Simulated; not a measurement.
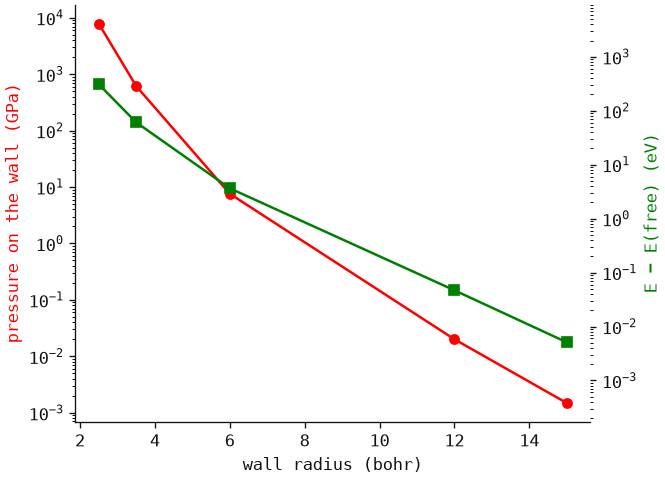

System: atomic francium (Fr), configuration [Rn] 7s1 (high spin). It is put inside a hard spherical wall of varying radius. Theory: scalar-relativistic Kohn-Sham, PBE, spin-polarised, spherical densities, point nucleus (computed with the in-house radial solver). The plot shows the pressure on the wall (left axis) and the energy above the free species (right axis).

How do pressure and energy grow as the wall closes in?

Answer. The pressure grows from 0.0015 GPa at 15 bohr through 7.6 GPa at 6 bohr to 7900 GPa at 2.5 bohr, and the energy above the free species from 0.00509 eV through 3.65 eV to 309.1 eV. The pressure is −dE/dV with V = 4πR³/3.

Timing: 7 timed runs behind this took 0.36 to 0.43 s of wall time each (median 0.38 s), on one thread (processor not recorded).
